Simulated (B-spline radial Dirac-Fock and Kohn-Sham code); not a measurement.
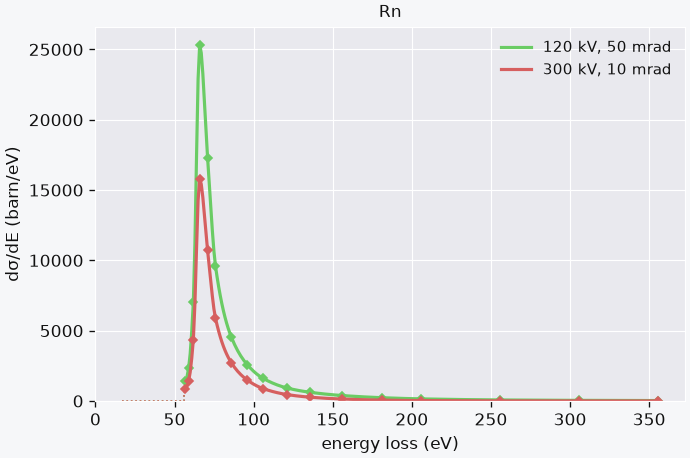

Figure. Energy-differential cross section of an inner-shell edge in electron energy loss, for the beam voltage and collection angle in the key. The figure is for the radon atom, O4 (5d3/2) edge at 55.9 eV (a computed orbital energy). Computed with a radial B-spline solver: the first Born approximation on oscillator strengths in a Dirac–Hartree–Slater potential with a Latter tail, continuum alone (no white lines or fine structure).

What can be read from it?

The spectrum shows a delayed maximum about 10 eV above the edge: 1400 b/eV just above threshold, 25000 b/eV at most and 31 b/eV 300 eV higher, for 120 kV, 50 mrad. Integrated over the first 100 eV that is 424000 b. For 300 kV, 10 mrad the peak is 16000 b/eV.
